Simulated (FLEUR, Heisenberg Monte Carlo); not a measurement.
# 1 ML Fe on Ru(0001), fcc site, 2 substrate layers: anisotropy, exchange couplings and Dzyaloshinskii–Moriya interaction by force theorems, part 2 of 2

Aim: the anisotropy, exchange couplings and Dzyaloshinskii–Moriya interaction of 1 ML Fe on Ru(0001), fcc site, 2 substrate layers from single passes in the potential of one collinear state.

FLEUR MaX-R8.1; LDA (VWN); all-electron FLAPW film, Dirac cores, scalar-relativistic bands.

So far. Step 2 (The magnetic state): After 49 cycles the largest moment stands at 2.53 μB.

### Step 5. Couplings in real space

Energy differences over sin² of the cone give J(q); symmetry fills the mesh, and a Fourier sum gives the pairs.

J by shell of neighbours. Convention: E = -sum over ordered pairs of J e_i.e_j, unit vectors; induced moments turn with the spiral.

```csv
from,to,distance (Å),count,J (meV)
Fe3,Fe,2.71,6,-0.440
Fe3,Fe,4.69,6,-4.85
Fe3,Fe,5.41,6,-2.34
Fe3,Fe,7.16,12,-0.0678
```

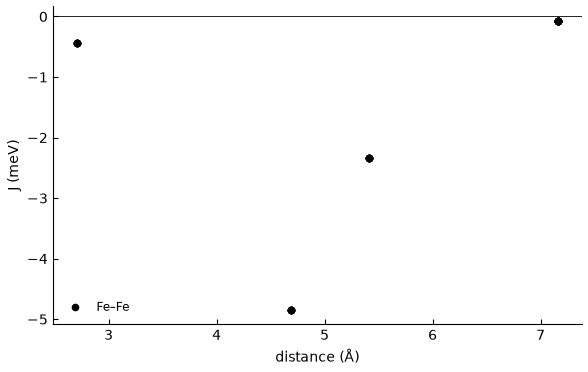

The J against distance.

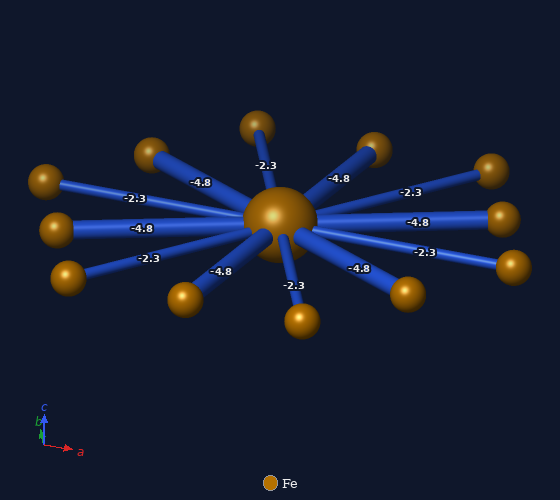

Couplings from atom Fe3 (the large sphere): red positive, blue negative, thicker for larger size. Couplings under 12 % of the largest, and all beyond 5.41 Å, are left out.

Pairs that symmetry makes alike are averaged. Farther pairs are folded with their periodic images: they enter the temperatures but not the table.

Derived from these couplings:

```
distance up to which pairs are told from their periodic images                      : 8.117 Å
largest imaginary part left by the Fourier sum                                      : 1.38e-15 meV
wavevector of the mean-field order                                                  : 0.1667, 0.1667, 0 reciprocal lattice
energy of the cheapest spiral on the q mesh, over sin² of its cone, a magnetic atom : -64.60 meV
its wavevector                                                                      : 0.1667, 0.1667, 0 reciprocal lattice
ordering temperature, mean field                                                    : 136.1 K
```

### Step 6. Monte Carlo

Classical unit spins on 24×24×1 cells (576 spins), 42 couplings a spin. Heat-bath moves, cooled from random spins, 300 sweeps to settle and 800 measured at each temperature, averaged over 8 runs.

Run time: 6.5 s. Hardware: 8 threads of Intel Xeon at 2.60GHz (Ice Lake), shared host; 52 s of CPU time.

```csv
T (K),net moment,heat capacity (k_B a spin)
20.4,0.01,1.04
27.2,0.01,1.11
34.0,0.01,1.13
40.8,0.01,1.28
47.6,0.01,2.30
54.4,0.01,1.51
61.2,0.01,1.08
68.0,0.01,0.92
74.8,0.01,0.85
81.6,0.02,0.73
88.5,0.02,0.69
95.3,0.02,0.61
102,0.02,0.55
109,0.02,0.49
116,0.02,0.47
122,0.02,0.44
129,0.02,0.42
136,0.02,0.37
143,0.02,0.36
```

The cooled spins do not end in the run's own pattern, so only the heat capacity marks where order grows.

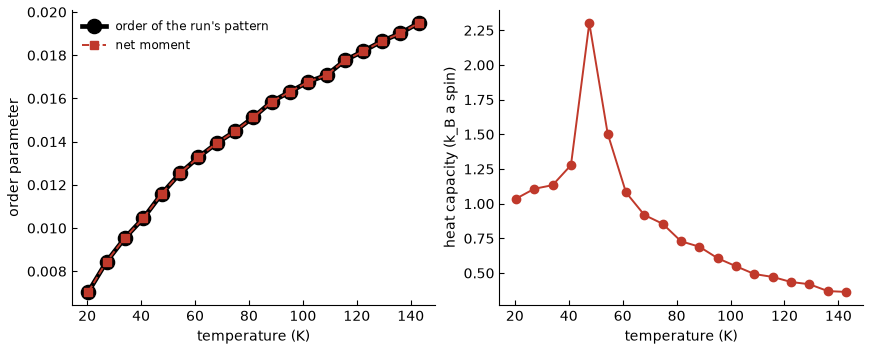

Order parameter and heat capacity against temperature.

### Step 7. Chiral energy of spirals

Without an inversion centre the two senses of rotation can differ in energy; q and −q test that.

Flat spirals are solved without spin–orbit coupling, which is then added to first order for three rotation axes. The k list dmi (kpts.xml, not shown) is a Γ-centred 20×20×1 mesh.

Input file inp.xml:

```
<?xml version="1.0" encoding="UTF-8" standalone="no"?>
<fleurInput fleurInputVersion="0.39">
   <comment>
      FeRu2
   </comment>
   <calculationSetup>
      <cutoffs Kmax="3.6" Gmax="12.6" GmaxXC="12.6" numbands="0"/>
      <scfLoop itmax="1" minDistance="0.00002" maxIterBroyd="15" imix="Anderson" alpha="0.03" precondParam="0.0" spinf="2.0" sdNocoIR="T"/>
      <coreElectrons ctail="F" frcor="F" kcrel="0" coretail_lmax="0"/>
      <xcFunctional name="vwn" relativisticCorrections="F"/>
      <magnetism jspins="2" l_noco="T" l_ss="T">
         <qss>0.0 0.0 0.0</qss>
         <mtNocoParams l_mperp="F" l_mtNocoPot="F" l_relaxSQA="F" mag_mixing_scheme="0" mix_RelaxWeightOffD="1.0" l_constrained="F" mix_constr="1.0"/>
         <sourceFreeMag l_sourceFree="F" l_scaleMag="F" mag_scale="1.0"/>
      </magnetism>
      <soc l_soc="F" theta="0.0" phi="0.0" spav="T"/>
      <expertModes spex="0" secvar="F"/>
      <geometryOptimization l_f="F" forcealpha="1.0" forcemix="BFGS" epsdisp="0.00001" epsforce="0.00001"/>
      <ldaU l_linMix="F" mixParam="0.05" spinf="1.0"/>
   </calculationSetup>
   <cell>
      <bzIntegration valenceElectrons="44.0" mode="hist" fermiSmearingEnergy="0.00036749">
         <kPointListSelection listName="dmi"/>
         <xi:include xmlns:xi="http://www.w3.org/2001/XInclude" href="kpts.xml"> </xi:include>
      </bzIntegration>
      <xi:include xmlns:xi="http://www.w3.org/2001/XInclude" href="sym.xml"> </xi:include>
      <filmLattice scale="1.0" dVac="13.5" dTilda="16.0">
         <bravaisMatrixFilm>
            <row-1>    5.1132214524806576    -0.0000001170874307</row-1>
            <row-2>   -2.5566106248470737     4.4281797315674236</row-2>
         </bravaisMatrixFilm>
         <vacuumEnergyParameters vacuum="1" spinUp="-.25" spinDown="-.25"/>
         <vacuumEnergyParameters vacuum="2" spinUp="-.25" spinDown="-.25"/>
      </filmLattice>
   </cell>
   <atomSpecies>
      <species name="Ruthenium (Ru)" element="Ru" atomicNumber="44">
         <mtSphere radius="2.35" gridPoints="777" logIncrement="0.016"/>
         <atomicCutoffs lmax="8" lnonsphr="6"/>
         <electronConfig flipSpins="F">
            <coreConfig>(1s1/2) (2s1/2) (2p1/2) (2p3/2) (3s1/2) (3p1/2) (3p3/2) (4s1/2) (3d3/2) (3d5/2)</coreConfig>
            <valenceConfig>(4p1/2) (4p3/2) (5s1/2) (4d3/2) (4d5/2)</valenceConfig>
            <stateOccupation state="(5s1/2)" spinUp="0.500000" spinDown="0.500000"/>
            <stateOccupation state="(4d3/2)" spinUp="1.400000" spinDown="1.400000"/>
            <stateOccupation state="(4d5/2)" spinUp="2.100000" spinDown="2.100000"/>
         </electronConfig>
         <energyParameters s="5" p="5" d="4" f="4"/>
         <lo type="SCLO" l="1" n="4" eDeriv="0"/>
      </species>
      <species name="Iron (Fe) 2.800" element="Fe" atomicNumber="26">
         <mtSphere radius="2.35" gridPoints="777" logIncrement="0.016"/>
         <atomicCutoffs lmax="8" lnonsphr="6"/>
         <electronConfig flipSpins="F">
            <coreConfig>(1s1/2) (2s1/2) (2p1/2) (2p3/2)</coreConfig>
            <valenceConfig>(3s1/2) (3p1/2) (3p3/2) (4s1/2) (3d3/2) (3d5/2)</valenceConfig>
            <stateOccupation state="(3d3/2)" spinUp="1.4" spinDown="1.0"/>
            <stateOccupation state="(3d5/2)" spinUp="3.0" spinDown="0.6"/>
         </electronConfig>
         <energyParameters s="4" p="4" d="3" f="4"/>
         <lo type="SCLO" l="0" n="3" eDeriv="0"/>
         <lo type="SCLO" l="1" n="3" eDeriv="0"/>
      </species>
   </atomSpecies>
   <atomGroups>
      <atomGroup species="Ruthenium (Ru)">
         <filmPos label="                   1">.0000000000 .0000000000 -4.0019024243</filmPos>
         <force calculate="T" relaxXYZ="TTT"/>
         <nocoParams  alpha="0.0" beta="1.5707963"/>
      </atomGroup>
      <atomGroup species="Ruthenium (Ru)">
         <filmPos label="                   2">-1.000/3.000 1.000/3.000 .0439364309</filmPos>
         <force calculate="T" relaxXYZ="TTT"/>
         <nocoParams  alpha="0.0" beta="1.5707963"/>
      </atomGroup>
      <atomGroup species="Iron (Fe) 2.800">
         <filmPos label="                   3">1.000/3.000 -1.000/3.000 4.0019024243</filmPos>
         <force calculate="T" relaxXYZ="TTT"/>
         <nocoParams  alpha="0.0" beta="1.5707963"/>
      </atomGroup>
   </atomGroups>
   <output dos="F" band="F" slice="F">
      <bandDOS minEnergy="-.5*Htr" maxEnergy="0.5*Htr" sigma="0.015" storeEVData="T"/>
      <plotting iplot="0" polar="F">
         <plot TwoD="T" vec1="  1.0  0.0  0.0" vec2="  0.0  1.0  0.0" vec3="  0.0  0.0  1.0" zero="  0.0  0.0 -0.5" file="plot"/>
      </plotting>
      <moessbauerParams electricFieldGradient="F" isomerShift="F" coreHyperfine="F" valenceHyperfine="F"/>
   </output>
   <forceTheorem>
      <DMI theta="0.0 1.5707963 1.5707963" phi="0.0 0.0 1.5707963">
      <qVectors>
         <q>0.00000000 0.00000000 0.00000000</q>
         <q>0.16666665 0.00000002 0.00000000</q>
         <q>-0.16666665 -0.00000002 -0.00000000</q>
         <q>0.33333331 0.00000003 0.00000000</q>
         <q>0.49999996 0.00000005 0.00000000</q>
         <q>0.44444441 0.11111117 0.00000000</q>
         <q>0.38888886 0.22222229 0.00000000</q>
         <q>0.33333331 0.33333341 0.00000000</q>
         <q>0.22222221 0.22222227 0.00000000</q>
      </qVectors>
      </DMI>
   </forceTheorem>
</fleurInput>
```

Command:

```sh
OMP_NUM_THREADS=1 mpirun -n 8 fleur_MPI -warn_only > fleur.log
```

The program printed:

```text
[banner, memory and clock lines left out]
Welcome to FLEUR        (www.flapw.de)
      MaX-Release 8.1          (www.max-centre.eu)
 qss = 0 ; not a spin-spiral!

 ========== k-point set info ==========
 Selected k-point list: dmi
 k-point list type: mesh
 0 x 0 x 0
 Number of k points: 400

 [... set-up left out ...]
 ********************************************************************
 Run finished successfully
 Stop message:
   Forcetheorem DMI
 ********************************************************************

--- out.xml (force theorem) ---
<Forcetheorem_DMI qPoints="9" ef="1" Angles="3" units="Htr">
            <Entry q="1" ef-shift="0.00000" ev-sum="-46.73648361"/>
            <allAtoms q="1" ef-shift="0.00000" theta="0.00000000" phi="3.14159265" H_so="0.00000000"/>
            <allAtoms q="1" ef-shift="0.00000" theta="-1.57079630" phi="3.14159265" H_so="0.00000000"/>
            <allAtoms q="1" ef-shift="0.00000" theta="-1.57079630" phi="4.71238895" H_so="0.00000000"/>
            <Entry q="2" ef-shift="0.00000" ev-sum="-46.73755948"/>
            <allAtoms q="2" ef-shift="0.00000" theta="0.00000000" phi="3.14159265" H_so="0.00000000"/>
            <allAtoms q="2" ef-shift="0.00000" theta="-1.57079630" phi="3.14159265" H_so="0.00006401"/>
            <allAtoms q="2" ef-shift="0.00000" theta="-1.57079630" phi="4.71238895" H_so="-0.00011086"/>
            <Entry q="3" ef-shift="0.00000" ev-sum="-46.73755948"/>
            <allAtoms q="3" ef-shift="0.00000" theta="0.00000000" phi="3.14159265" H_so="0.00000000"/>
            <allAtoms q="3" ef-shift="0.00000" theta="-1.57079630" phi="3.14159265" H_so="-0.00006401"/>
            <allAtoms q="3" ef-shift="0.00000" theta="-1.57079630" phi="4.71238895" H_so="0.00011086"/>
            <Entry q="4" ef-shift="0.00000" ev-sum="-46.73881050"/>
            <allAtoms q="4" ef-shift="0.00000" theta="0.00000000" phi="3.14159265" H_so="0.00000000"/>
            <allAtoms q="4" ef-shift="0.00000" theta="-1.57079630" phi="3.14159265" H_so="0.00007763"/>
            <allAtoms q="4" ef-shift="0.00000" theta="-1.57079630" phi="4.71238895" H_so="-0.00013446"/>
            <Entry q="5" ef-shift="0.00000" ev-sum="-46.73915749"/>
            <allAtoms q="5" ef-shift="0.00000" theta="0.00000000" phi="3.14159265" H_so="0.00000000"/>
            <allAtoms q="5" ef-shift="0.00000" theta="-1.57079630" phi="3.14159265" H_so="-0.00000044"/>
            <allAtoms q="5" ef-shift="0.00000" theta="-1.57079630" phi="4.71238895" H_so="0.00000076"/>
            <Entry q="6" ef-shift="0.00000" ev-sum="-46.73894803"/>
            <allAtoms q="6" ef-shift="0.00000" theta="0.00000000" phi="3.14159265" H_so="0.00000309"/>
            <allAtoms q="6" ef-shift="0.00000" theta="-1.57079630" phi="3.14159265" H_so="0.00002485"/>
            <allAtoms q="6" ef-shift="0.00000" theta="-1.57079630" phi="4.71238895" H_so="0.00001461"/>
            <Entry q="7" ef-shift="0.00000" ev-sum="-46.73937847"/>
            <allAtoms q="7" ef-shift="0.00000" theta="0.00000000" phi="3.14159265" H_so="-0.00002717"/>
            <allAtoms q="7" ef-shift="0.00000" theta="-1.57079630" phi="3.14159265" H_so="0.00004485"/>
            <allAtoms q="7" ef-shift="0.00000" theta="-1.57079630" phi="4.71238895" H_so="0.00003259"/>
            <Entry q="8" ef-shift="0.00000" ev-sum="-46.73951470"/>
            <allAtoms q="8" ef-shift="0.00000" theta="0.00000000" phi="3.14159265" H_so="-0.00005882"/>
            <allAtoms q="8" ef-shift="0.00000" theta="-1.57079630" phi="3.14159265" H_so="-0.00000521"/>
            <allAtoms q="8" ef-shift="0.00000" theta="-1.57079630" phi="4.71238895" H_so="0.00000301"/>
            <Entry q="9" ef-shift="0.00000" ev-sum="-46.73908457"/>
            <allAtoms q="9" ef-shift="0.00000" theta="0.00000000" phi="3.14159265" H_so="0.00003636"/>
            <allAtoms q="9" ef-shift="0.00000" theta="-1.57079630" phi="3.14159265" H_so="0.00009101"/>
            <allAtoms q="9" ef-shift="0.00000" theta="-1.57079630" phi="4.71238895" H_so="-0.00005254"/>
         </Forcetheorem_DMI>
```

Elapsed: 2.2 min, on 8 MPI ranks; peak memory 1.7 GiB.

First order in the spin-orbit coupling, flat spirals. Spin orbit energy of spirals, by row:

```csv
q1,q2,q3,qx (Å⁻¹),qy,qz,rotation axis z (meV a cell),axis x,axis y
0,0,0,0,0,0,0,0,0
0.1667,0,0,0.387,0.2234,0,0,1.742,-3.017
-0.1667,0,0,-0.387,-0.2234,0,0,-1.742,3.017
0.3333,0,0,0.774,0.4469,0,0,2.112,-3.659
0.5,0,0,1.161,0.6703,0,0,-0.01197,0.02068
0.4444,0.1111,0,1.032,0.8938,0,0.08408,0.6762,0.3976
0.3889,0.2222,0,0.903,1.117,0,-0.7393,1.22,0.8868
0.3333,0.3333,0,0.774,1.341,0,-1.601,-0.1418,0.08191
0.2222,0.2222,0,0.516,0.8938,0,0.9894,2.477,-1.43
```

Parts of the atoms at the smallest wavevector:

```csv
atom,rotation axis z (meV),axis x,axis y
Ru1,0,-0.6283,1.088
Ru2,0,1.573,-2.725
Fe3,0,0.7967,-1.38
```

### Step 8. Results

* reference state, unstable against spirals: ferromagnetic, with opposed induced moments
* largest sphere moment: 2.53 μB
* easy direction of those tried: the plane normal to z
* energy along x less z, force theorem: -0.140 meV a primitive cell
* J, nearest shell (E = −Σ J e·e, ordered pairs): -0.440 meV
* largest J: -4.85 meV at 4.69 Å
* ordering temperature, mean field: 136 K
* heat-capacity peak in Monte Carlo, interpolated: 48.2 K
* largest chiral energy (length of the three axes' vector): 4.22 meV a cell
* chiral energy over |q| at the smallest q, (0.387, 0.223, 0) 1/Å: 7.79 meV Å a cell, for the axis (0.5, -0.87, 0)

In words: By the force theorem the moments prefer the plane normal to z, with no direction in it resolved; shape anisotropy is not in it, and in a film it favours the plane. It is not shown converged in the mesh. It belongs to the typed state, which is not the lowest. A rotation at q = (0.167, 0.167, 0) lowers the energy, so by its own couplings the state is not the lowest. The couplings rotate rigid moments in a frozen potential; induced moments turn with the spiral and are folded in. Far couplings hang on the mesh, in metals near ones too. Monte Carlo puts the peak at 0.35 of the mean-field temperature; besides fluctuations, rival orders and the fit of the order to the finite box enter that ratio. On cooling the model does not settle into the pattern of the DFT state; its strongest order lies at q = (-0.167, 0.333, 0). Isotropic couplings in two dimensions do not order above 0 K (Mermin–Wagner): the mean-field value is only a scale of the couplings, and the Monte Carlo peak marks a crossover of the finite box. Rows at the zone's boundary need not be chiral and are not counted. At the smallest wavevector the energy changes sign with q, so one sense of rotation is favoured there. One point gives no true slope, and the favoured sense can change along the path. Signs follow the program's convention and were not checked against another code. At that wavevector the atoms with little moment give -1.64 meV of the -3.02 meV for the rotation axis y; single atoms give up to 2.73 meV, and the mesh was not tested. The state was typed, and no other order was converged beside it, so it need not be the ground state. A substrate of 2 unrelaxed layers is a model; thickness and relaxation can move these numbers.

[Logs and program files are shortened in this print: banners, set-up blocks, solver, clock and traceback lines can be left out without a mark of their own.]

[Logs are printed without paths, hosts, clocks, repeated set-up lines and the standing remarks that a program may print on its own settings, such as how far it seeks lower states.]

[Hosts, paths, dates, database ids (printed as entryN), source tags and the programs' standing remarks are cut or masked in the printed files.]

[Where a cell is said to come from a database of computed structures, the database is the Materials Project.]
